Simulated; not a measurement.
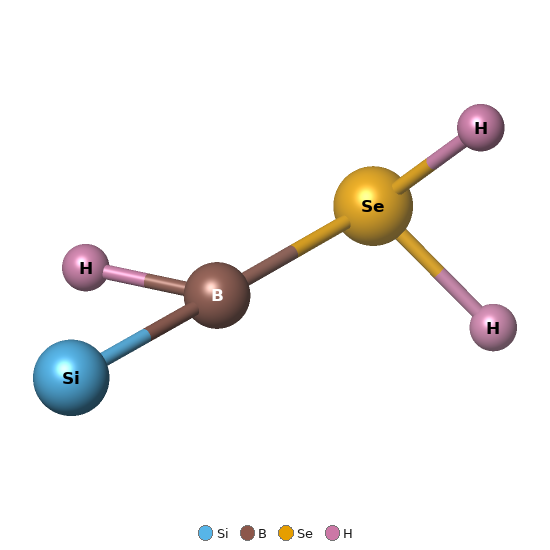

The computed structure is the end point of a PBE-D4/def2-SVP optimisation. No frequency run is at hand to confirm it as a minimum. Level of theory: RKS PBE-D4/def2-SVP.

What is the dipole moment?

4.59 D.

Time and hardware: the run behind this (6 atoms in its input) needed 25 s on 2 threads of Arm Neoverse V2. The host was shared, so the time is rough. The program was a development build.
